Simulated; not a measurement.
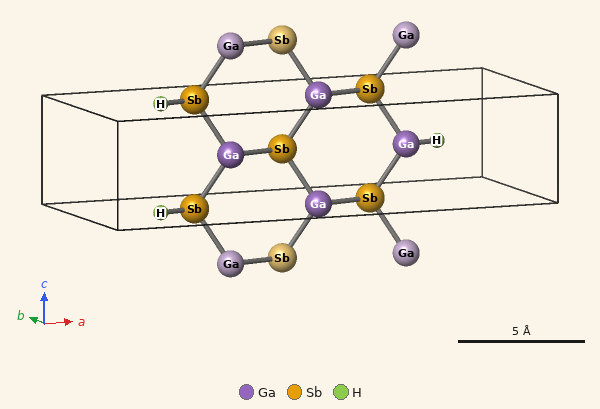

The structure as given in the input (ball-and-stick view of the cell of the calculation, with the vacuum cut short, seen slightly off an axis; neighbours outside the cell are drawn fainter). An atom can appear more than once, as a periodic image.

## Ga3Sb3H2: geometry relaxation (part 1 of 4)

The run: geometry relaxation of Ga3Sb3H2 (8 atoms in the cell). Method and program: DFT PBE, scalar-relativistic, plane waves, PAW, spin-polarised.

The run did not end well. It belongs to a series of runs on one base structure; here: zigzag ribbon, 3 formula units a period, edges capped with H, edge spins parallel.

Input file
```yaml
crystal:
  lattice:
    - [21.0, 0.0, 0.0]
    - [0.0, 10.0, 0.0]
    - [0.0, 0.0, 4.3757280985]
  atoms:
    - { symbol: Ga, position: [0.3528367198, 0.4651641627, 0.5] }
    - { symbol: Ga, position: [0.5332887052, 0.4651641627, 0.0] }
    - { symbol: Ga, position: [0.7137406906, 0.4651641627, 0.5], spin: 1.0 }
    - { symbol: Sb, position: [0.292686058, 0.5348358373, 0.0], spin: 1.0 }
    - { symbol: Sb, position: [0.4731380434, 0.5348358373, 0.5] }
    - { symbol: Sb, position: [0.6535900288, 0.5348358373, 0.0] }
    - { symbol: H, position: [0.7858120867, 0.5069038103, 0.5] }
    - { symbol: H, position: [0.2141879133, 0.4893741829, 0.0] }
basis:
  ecutwfc: 420
kpoints:
  mp_grid: { grid: [1, 1, 12] }
hamiltonian:
  xc: pbe
scf:
  occupations: { method: gaussian, width: 0.05 }
output:
  forces: true
  stress: true
  eigenvalues: true
  populations: true
  write_density: true
  write_potential: true
  elf: true
  volumetric_format: npy
magnetization:
  spin_polarized: true
relax:
  adjacent_minimum: "off"
  f_tol: 0.02
  max_steps: 45
  cell: { fix: [a, b, alpha, beta, gamma], stress_tol: 0.03 }
```

Command:
```bash
dft run input.yaml --threads 4 --pin off --max-ram 11264MiB --backend cpu --events-out ev --progress --plain --runs-dir out
```

Output
```
Engine: dft, x86_64-unknown-linux-gnu
Pseudopotentials: kind: paw
Pseudopotential: Ga, paw, valence charge 13, recommended cutoff 420 eV (normal), Ga.paw
Pseudopotential: Sb, paw, valence charge 15, recommended cutoff 420 eV (normal), Sb.paw
Pseudopotential: H, paw, valence charge 1, recommended cutoff 420 eV (normal), H.paw
Functional definition: PBE
  parameter kappa = 0.804
  parameter beta = 0.06672455060314922
  exchange = pbe_x(kappa = kappa, mu = beta*pi^2/3)
  correlation = pbe_c(beta = beta)
Crystal: 8 atoms, lattice volume = 918.903 Å³
Basis set: ecut = 420 eV, 17997 PW (Γ), exchange–correlation on 288×144×60 points (8 copies of the dense FFT grid, shifted against one another)
Bands: 53, of which v1, the nominal top of the filled ones, is band 43 counted from 1 (42 counted from 0)
Symmetry: 2 space group operations
Space group: Pm (ITA 6), of the structure as read, at distance tolerance 9.7e-5 Å
Magnetic group: BNS 6.18 (UNI 25), of the structure as read, at distance tolerance 9.7e-5 Å
k-points: 7 of 12
Non-local potential: Ga, projectors of the file, l = 0: 2, l = 1: 2, l = 2: 3, l = 3: 1
Non-local potential: Sb, projectors of the file, l = 0: 2, l = 1: 2, l = 2: 2, l = 3: 2
Non-local potential: H, projectors of the file, l = 0: 2, l = 1: 1
PAW form: soft (Blöchl's): semilocal exchange-correlation on the pseudo side does not see the compensation charge
PAW one-centre angular grid: Ga, 590 points (default); XC on 64 Gauss nodes
PAW one-centre angular grid: Sb, 590 points (default); XC on 64 Gauss nodes
PAW one-centre angular grid: H, 110 points (default); XC on 64 Gauss nodes
Initial density: superposition of atomic densities (neutral atoms: chi_scale 0, normalization atom)
Starting moments: Σ|m| = 2 μB on 2 of 8 sites
Initial wavefunctions: pseudopotential atomic-orbital guess
Functional: x = pbe(κ = 0.804, μ = 0.2195149727645171), c = pbe(β = 0.06672455060314922)
SCF iter   1: F=—  HF=-30832.564039 eV  |F-HF|=—  |Δ(HF+E_count)|=         —  Δρ=2.04e-2 (↑1.99e-2 ↓2.04e-2)  dr2=3.33e0  dr2_m=2.76e0  M=0.000 μB ∫|m|=0.197 μB  β_m=0.30  ethr=3.10e-3  ⟨swp⟩=11.3  Hψ=3517  notcnv=0  defer=1
preconditioner: auto → Resta (q_TF=auto, 1.838 Å⁻¹)  ε∞=1.5  [insulator: Δε(μ)=1.320 eV  Ē_g=12.886 eV  σ=0.050 eV  W_gap=1.00  n_scr=94 (ndim 8)  ℏωp=9.2 eV  f_vac=0.682  D(μ)=0.00/eV (n_scr^D=0)  ε∞_Penn≈1.5  vacuum switching on, ρ_ref=1.2e-2 e/Å³]
spin=Collinear: Resta preconditioning applied to the charge; magnetization (m = ρ↑ − ρ↓) channel mixes plain (no charge-response kernel on spin).
SCF iter   2: F=—  HF=-30832.046656 eV  |F-HF|=—  |Δ(HF+E_count)|=   5.17e-1  Δρ=1.42e-2 (↑1.36e-2 ↓1.42e-2)  dr2=1.19e0  dr2_m=1.38e0  M=0.000 μB ∫|m|=0.156 μB  β_m=0.30  ethr=3.10e-3  ⟨swp⟩=2.7  Hψ=1013  notcnv=0  defer=61
SCF iter   3: F=—  HF=-30831.811402 eV  |F-HF|=—  |Δ(HF+E_count)|=   2.35e-1  Δρ=9.45e-3 (↑8.92e-3 ↓9.45e-3)  dr2=1.10e-1  dr2_m=6.87e-1  M=0.000 μB ∫|m|=0.123 μB  β_m=0.30  ethr=1.38e-3  ⟨swp⟩=3.0  Hψ=949  notcnv=0  defer=61
SCF iter   4: F=—  HF=-30831.836126 eV  |F-HF|=—  |Δ(HF+E_count)|=   2.47e-2  Δρ=6.51e-3 (↑6.32e-3 ↓6.51e-3)  dr2=1.76e-2  dr2_m=3.42e-1  M=0.000 μB ∫|m|=0.096 μB  β_m=0.30  ethr=1.28e-4  ⟨swp⟩=3.0  Hψ=1090  notcnv=0  defer=58
SCF iter   5: F=—  HF=-30831.855091 eV  |F-HF|=—  |Δ(HF+E_count)|=   1.90e-2  Δρ=4.56e-3 (↑4.46e-3 ↓4.56e-3)  dr2=3.32e-3  dr2_m=1.70e-1  M=0.000 μB ∫|m|=0.075 μB  β_m=0.30  ethr=2.04e-5  ⟨swp⟩=2.0  Hψ=805  notcnv=0  defer=58
SCF iter   6: F=—  HF=-30831.865412 eV  |F-HF|=—  |Δ(HF+E_count)|=   1.03e-2  Δρ=3.21e-3 (↑3.15e-3 ↓3.21e-3)  dr2=4.84e-4  dr2_m=8.49e-2  M=0.000 μB ∫|m|=0.059 μB  β_m=0.30  ethr=3.86e-6  ⟨swp⟩=2.1  Hψ=955  notcnv=0  defer=58
Mixer restart at iter 6: flushing history
spin-set hold released at iteration 6 (site moments contracting): the magnetisation degrees of freedom join the quasi-Newton model from the next iteration; the mixer history was flushed
SCF iter   7: F=—  HF=-30831.870394 eV  |F-HF|=—  |Δ(HF+E_count)|=   4.98e-3  Δρ=2.27e-3 (↑2.22e-3 ↓2.27e-3)  dr2=2.23e-4  dr2_m=4.23e-2  M=0.000 μB ∫|m|=0.047 μB  β_m=0.65  ethr=5.63e-7  ⟨swp⟩=2.3  Hψ=1050  notcnv=0  defer=58
SCF iter   8: F=—  HF=-30831.875758 eV  |F-HF|=—  |Δ(HF+E_count)|=   5.36e-3  Δρ=5.02e-5 (↑5.02e-5 ↓3.87e-5)  dr2=1.75e-4  dr2_m=1.19e-5  M=0.000 μB ∫|m|=0.011 μB  β_m=0.61  ethr=2.59e-7  ⟨swp⟩=3.0  Hψ=1334  notcnv=0  defer=58
SCF iter   9: F=—  HF=-30831.875799 eV  |F-HF|=—  |Δ(HF+E_count)|=   4.11e-5  Δρ=4.07e-5 (↑3.18e-5 ↓4.07e-5)  dr2=2.82e-4  dr2_m=4.69e-6  M=0.000 μB ∫|m|=0.007 μB  β_m=0.46  ethr=2.04e-7  ⟨swp⟩=2.6  Hψ=1202  notcnv=0  defer=58
SCF iter  10: F=—  HF=-30831.875746 eV  |F-HF|=—  |Δ(HF+E_count)|=   5.33e-5  Δρ=2.24e-5 (↑2.24e-5 ↓2.11e-5)  dr2=1.70e-6  dr2_m=3.89e-6  M=0.000 μB ∫|m|=0.006 μB  β_m=0.66  ethr=2.04e-7  ⟨swp⟩=2.0  Hψ=784  notcnv=0  defer=58
SCF iter  11: F=—  HF=-30831.875822 eV  |F-HF|=—  |Δ(HF+E_count)|=   7.56e-5  Δρ=1.01e-5 (↑9.98e-6 ↓1.01e-5)  dr2=3.86e-6  dr2_m=6.42e-7  M=0.000 μB ∫|m|=0.003 μB  β_m=0.58  ethr=1.98e-9  ⟨swp⟩=3.1  Hψ=1434  notcnv=0  defer=58
SCF iter  12: F=—  HF=-30831.875823 eV  |F-HF|=—  |Δ(HF+E_count)|=   1.08e-6  Δρ=3.66e-6 (↑3.66e-6 ↓3.46e-6)  dr2=1.06e-7  dr2_m=9.90e-8  M=0.000 μB ∫|m|=0.001 μB  β_m=0.61  ethr=1.98e-9  ⟨swp⟩=2.4  Hψ=1284  notcnv=0  defer=58
SCF iter  13: F=—  HF=-30831.875823 eV  |F-HF|=—  |Δ(HF+E_count)|=   2.72e-7  Δρ=1.93e-6 (↑1.70e-6 ↓1.93e-6)  dr2=3.29e-8  dr2_m=2.58e-8  M=0.000 μB ∫|m|=0.001 μB  β_m=0.67  ethr=1.16e-10  ⟨swp⟩=22.6  Hψ=6230  notcnv=0
SCF iter  14: F=—  HF=-30831.875823 eV  |F-HF|=—  |Δ(HF+E_count)|=   9.60e-8  Δρ=7.05e-7 (↑7.05e-7 ↓6.55e-7)  dr2=5.48e-8  dr2_m=2.48e-9  M=0.000 μB ∫|m|=0.000 μB  β_m=0.50  ethr=3.82e-11  ⟨swp⟩=9.9  Hψ=4614  notcnv=0
SCF iter  15: F=—  HF=-30831.875823 eV  |F-HF|=—  |Δ(HF+E_count)|=   2.07e-9  Δρ=2.09e-7 (↑2.09e-7 ↓1.97e-7)  dr2=6.29e-10  dr2_m=2.50e-10  M=0.000 μB ∫|m|=0.000 μB  β_m=0.51  ethr=3.82e-11  ⟨swp⟩=8.6  Hψ=4383  notcnv=0
SCF iter  16: F=-30831.875823 eV  HF=-30831.875823 eV  |F-HF|=1.71e-10  |Δ(HF+E_count)|=  5.53e-10  Δρ=1.13e-7 (↑1.13e-7 ↓1.05e-7)  dr2=1.06e-10  dr2_m=7.51e-11  M=0.000 μB ∫|m|=0.000 μB  ethr=1.00e-12  ⟨swp⟩=7.0  Hψ=3727  notcnv=0
WARN: the starting moments were not kept: the SCF closed with an absolute magnetisation of 2.5e-5 μB, where they sum to 2 μB in size (2 sites). That is at most 0.1 of that sum. Measured as dr2_m measures the in/out step, that magnetisation stands 2.0e-11 eV from none, at or under the dr2_threshold of 1.0e-7 eV: it is no larger than a step whose dr2_m would equal this threshold. The system may hold no moment; this SCF shows only that its start led to no more than that. To try another start: raise the starting moments (crystal.atoms[].spin, magnetization.per_species, magnetization.initial_magnetization, or on a non-collinear deck that types none of these the spinor_matrix: blocks that start its atoms; where the total moment is fixed, keep their sum and leave initial_magnetization as it is; typed ones take the place of any that the run laid by itself, positive ones on a crystal's lanthanoids without a Hubbard term where scf.initial_density.shell_occupations: [] is typed) or, if the notice of its spin-set hold's release reads "site moments contracting" or "site moments show no strong build", lengthen the hold (scf.mixing.spin_hold: { on: { confirm: 4 } }). Each may lead to a state that holds a moment. A second SCF, from the converged charge density, with the starting moments and any scf.initial_density.shell_occupations laid on it anew, would have followed, and was not run: the deck does not ask for one (magnetization.retry_lost_moments is false, the default). To let it run, set magnetization.retry_lost_moments: true and run the deck again, where that key's refused combinations let it; where memory then withholds it, that run's warning says so.
SCF 1 converged in 16 iterations: F = -30831.875823 eV  dr2 = 1.06e-10
  greatest PAW one-centre occupation: 0.995 electrons in one spin orbital (limit 2), on the Sb atom at site 3 (counted from 0), in its partial waves of l = 2
relax step   1: F+E_penalty+E_count = -30831.87582301 eV  Δ(F+E_penalty+E_count) = +0.000e0 eV  max|allowed force component| = 5.509e-1 eV/Å  Δτ_max = 0.0000 Å  P = -0.064 GPa  Ω = 918.903 Å³  fix = [a, b, alpha, beta, gamma]  reactions: a -0.099, b +0.015 GPa; gamma -0.057 GPa/rad  (16 SCF iters, dr2 threshold 1.00e-7 eV, accepted)
Crystal: 8 atoms, lattice volume = 918.538 Å³
Basis set: ecut = 420 eV, 17993 PW (Γ), exchange–correlation on 288×144×60 points (8 copies of the dense FFT grid, shifted against one another)
Initial density: handed on by an earlier stage of this run
Starting moments: Σ|m| = 2 μB on 2 of 8 sites; this step starts from the density that it was given
Initial wavefunctions: those handed on with the density
iter 1 solved again at ethr=1.43e-4 eV; its pass at ethr=3.10e-3 eV (dr2=1.23e-1 eV) is discarded
SCF iter   1: F=—  HF=-30831.628621 eV  |F-HF|=—  |Δ(HF+E_count)|=         —  Δρ=9.01e-3 (↑7.58e-3 ↓9.01e-3)  dr2=1.24e-1  dr2_m=5.50e-1  M=0.000 μB ∫|m|=0.081 μB  β_m=0.30  ethr=1.43e-4  ⟨swp⟩=2.4  Hψ=3502  notcnv=0
preconditioner: auto → Resta (q_TF=auto, 1.838 Å⁻¹)  ε∞=1.5  [insulator: Δε(μ)=1.551 eV  Ē_g=13.006 eV  σ=0.050 eV  W_gap=1.00  n_scr=94 (ndim 8)  ℏωp=9.2 eV  f_vac=0.710  D(μ)=0.00/eV (n_scr^D=0)  ε∞_Penn≈1.5  vacuum switching on, ρ_ref=1.2e-2 e/Å³]
spin=Collinear: Resta preconditioning applied to the charge; magnetization (m = ρ↑ − ρ↓) channel mixes plain (no charge-response kernel on spin).
SCF iter   2: F=—  HF=-30831.841387 eV  |F-HF|=—  |Δ(HF+E_count)|=   2.13e-1  Δρ=6.38e-3 (↑5.33e-3 ↓6.38e-3)  dr2=4.54e-2  dr2_m=2.75e-1  M=0.000 μB ∫|m|=0.063 μB  β_m=0.61  ethr=1.43e-4  ⟨swp⟩=3.8  Hψ=1095  notcnv=0
SCF iter   3: F=—  HF=-30832.090068 eV  |F-HF|=—  |Δ(HF+E_count)|=   2.49e-1  Δρ=1.06e-3 (↑1.01e-3 ↓1.06e-3)  dr2=2.58e-1  dr2_m=3.83e-3  M=0.000 μB ∫|m|=0.018 μB  β_m=0.45  ethr=5.28e-5  ⟨swp⟩=5.4  Hψ=1669  notcnv=0
SCF iter   4: F=—  HF=-30832.043233 eV  |F-HF|=—  |Δ(HF+E_count)|=   4.68e-2  Δρ=1.75e-4 (↑1.64e-4 ↓1.75e-4)  dr2=6.28e-4  dr2_m=1.67e-4  M=0.000 μB ∫|m|=0.011 μB  β_m=0.48  ethr=5.28e-5  ⟨swp⟩=4.1  Hψ=1678  notcnv=0  defer=60
SCF iter   5: F=—  HF=-30832.041857 eV  |F-HF|=—  |Δ(HF+E_count)|=   1.38e-3  Δρ=7.46e-5 (↑7.27e-5 ↓7.46e-5)  dr2=9.04e-5  dr2_m=3.21e-5  M=0.000 μB ∫|m|=0.007 μB  β_m=0.53  ethr=7.31e-7  ⟨swp⟩=2.0  Hψ=1067  notcnv=0  defer=60
SCF iter   6: F=—  HF=-30832.041888 eV  |F-HF|=—  |Δ(HF+E_count)|=   3.15e-5  Δρ=3.05e-5 (↑3.04e-5 ↓3.05e-5)  dr2=1.68e-5  dr2_m=5.99e-6  M=0.000 μB ∫|m|=0.004 μB  β_m=0.58  ethr=1.05e-7  ⟨swp⟩=2.0  Hψ=1183  notcnv=0  defer=60
SCF iter   7: F=—  HF=-30832.041901 eV  |F-HF|=—  |Δ(HF+E_count)|=   1.25e-5  Δρ=1.36e-5 (↑1.17e-5 ↓1.36e-5)  dr2=1.58e-5  dr2_m=9.56e-7  M=0.000 μB ∫|m|=0.002 μB  β_m=0.49  ethr=1.96e-8  ⟨swp⟩=2.0  Hψ=1149  notcnv=0  defer=60
SCF iter   8: F=—  HF=-30832.041900 eV  |F-HF|=—  |Δ(HF+E_count)|=   9.06e-7  Δρ=6.94e-6 (↑6.45e-6 ↓6.94e-6)  dr2=8.18e-7  dr2_m=3.32e-7  M=0.000 μB ∫|m|=0.001 μB  β_m=0.51  ethr=1.84e-8  ⟨swp⟩=2.0  Hψ=793  notcnv=0  defer=60
iter 9 did not close the SCF: its close was put off for a magnetic moment that had not settled (scf_convergence_deferred on its scf_iter line)
SCF iter   9: F=-30832.041901 eV  HF=-30832.041900 eV  |F-HF|=1.42e-7  |Δ(HF+E_count)|=   8.00e-7  Δρ=3.18e-6 (↑3.18e-6 ↓2.82e-6)  dr2=6.16e-8  dr2_m=6.97e-8  M=0.000 μB ∫|m|=0.001 μB  β_m=0.54  ethr=9.30e-10  ⟨swp⟩=21.4  Hψ=6356  notcnv=0
iter 10 did not close the SCF: its close was put off for a magnetic moment that had not settled (scf_convergence_deferred on its scf_iter line)
SCF iter  10: F=-30832.041901 eV  HF=-30832.041901 eV  |F-HF|=3.41e-8  |Δ(HF+E_count)|=   2.04e-7  Δρ=1.49e-6 (↑1.41e-6 ↓1.49e-6)  dr2=1.38e-8  dr2_m=1.63e-8  M=0.000 μB ∫|m|=0.000 μB  β_m=0.61  ethr=7.17e-11  ⟨swp⟩=7.8  Hψ=5030  notcnv=0
iter 11 did not close the SCF: its close was put off for a magnetic moment that had not settled (scf_convergence_deferred on its scf_iter line)
SCF iter  11: F=-30832.041901 eV  HF=-30832.041901 eV  |F-HF|=3.76e-9  |Δ(HF+E_count)|=   5.97e-8  Δρ=5.07e-7 (↑4.89e-7 ↓5.07e-7)  dr2=1.78e-9  dr2_m=1.91e-9  M=0.000 μB ∫|m|=0.000 μB  β_m=0.63  ethr=1.60e-11  ⟨swp⟩=7.1  Hψ=4796  notcnv=0
SCF iter  12: F=-30832.041901 eV  HF=-30832.041901 eV  |F-HF|=3.75e-10  |Δ(HF+E_count)|=   6.75e-9  Δρ=2.05e-7 (↑2.05e-7 ↓1.71e-7)  dr2=3.89e-10  dr2_m=2.66e-10  M=0.000 μB ∫|m|=0.000 μB  ethr=2.07e-12  ⟨swp⟩=5.7  Hψ=4139  notcnv=0
the starting moments were not kept: the SCF closed with an absolute magnetisation of 4.8e-5 μB, where they sum to 2 μB in size (2 sites). That is at most 0.1 of that sum. Measured as dr2_m measures the in/out step, that magnetisation stands 9.0e-11 eV from none, at or under the dr2_threshold of 8.0e-7 eV: it is no larger than a step whose dr2_m would equal this threshold.
SCF 2 converged in 12 iterations: F = -30832.041901 eV  dr2 = 3.89e-10
[... from here on the iterations of each SCF are left out, up to the last one ...]
relax step   2: F+E_penalty+E_count = -30832.04190073 eV  Δ(F+E_penalty+E_count) = -1.661e-1 eV  max|allowed force component| = 5.797e-1 eV/Å  Δτ_max = 0.1978 Å  P = -0.092 GPa  Ω = 918.538 Å³  energy of the carried Pulay correction = +2.347e-5 eV  fix = [a, b, alpha, beta, gamma]  reactions: a -0.218, b -0.027 GPa; gamma +0.103 GPa/rad  (12 SCF iters, dr2 threshold 8.00e-7 eV, accepted)
[... from here on the SCF iterations and repeated set-up lines of each step are left out, up to the last step ...]
SCF 3 converged in 11 iterations: F = -30832.087799 eV  dr2 = 1.45e-10
relax step   3: F+E_penalty+E_count = -30832.08779852 eV  Δ(F+E_penalty+E_count) = -4.590e-2 eV  max|allowed force component| = 1.338e-1 eV/Å  Δτ_max = 0.1175 Å  P = +0.007 GPa  Ω = 917.067 Å³  energy of the carried Pulay correction = +1.182e-4 eV  fix = [a, b, alpha, beta, gamma]  reactions: a +0.043, b +0.017 GPa; gamma -0.010 GPa/rad  (11 SCF iters, dr2 threshold 8.00e-7 eV, accepted)
SCF 4 converged in 11 iterations: F = -30832.131208 eV  dr2 = 1.53e-9
```

The PBE cell relaxation behind this (8 atoms in its input) lasted 9.2 min of wall time on 4 threads of AMD EPYC 9R45 (Zen 5), with a peak memory of 1.8 GiB. The host was shared with other jobs. The program was a development build.
